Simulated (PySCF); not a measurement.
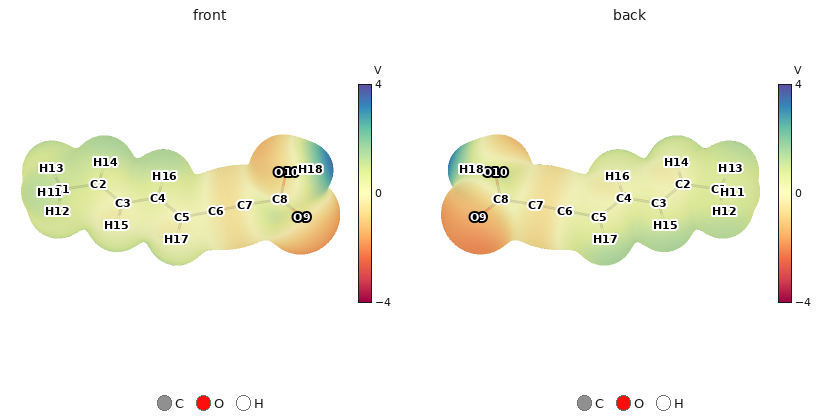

The picture shows: C8H8O2. The electrostatic potential painted on the density surface at 0.004 e/bohr³, seen from the front and from behind; red is negative and blue positive.

Geometry: GFN2-xTB.

Computed with PBE0/pcSseg-1, SCF density, gas phase, non-relativistic in PySCF 2.14.0.

```
atom    x (Å)    y (Å)    z (Å)
   C  -4.1103   0.1376  -0.5419
   C  -2.6363   0.1522  -0.7285
   C  -1.7438  -0.0177   0.2520
   C  -0.3262   0.0004   0.0405
   C   0.5787  -0.1726   1.0234
   C   1.9552  -0.1497   0.7891
   C   3.1438  -0.1258   0.5619
   C   4.5595  -0.1124   0.3706
   O   5.3759  -0.2675   1.2443
   O   4.8929   0.0966  -0.9166
   H  -4.5386   1.0857  -0.8683
   H  -4.3762  -0.0305   0.4988
   H  -4.5570  -0.6474  -1.1525
   H  -2.2899   0.3141  -1.7416
   H  -2.0840  -0.1804   1.2668
   H   0.0210   0.1648  -0.9714
   H   0.2680  -0.3394   2.0473
   H   5.8583   0.0983  -1.0055
```

> Describe the electrostatic potential map.

The most negative region (about −2.0 V) lies over O9, the most positive (about +3.2 V) over H18. O9 is a likely acceptor of a hydrogen bond.

> What dipole moment does the calculation give?

Its dipole moment is 4.66 D.

Timing: the PBE0/pcSseg-1 NMR shielding run behind this (18 atoms in its input) took 2.4 min (wall time) on one thread of Intel Xeon at 2.7 GHz, with a peak memory of 0.92 GiB. The host was shared, so the time is rough.
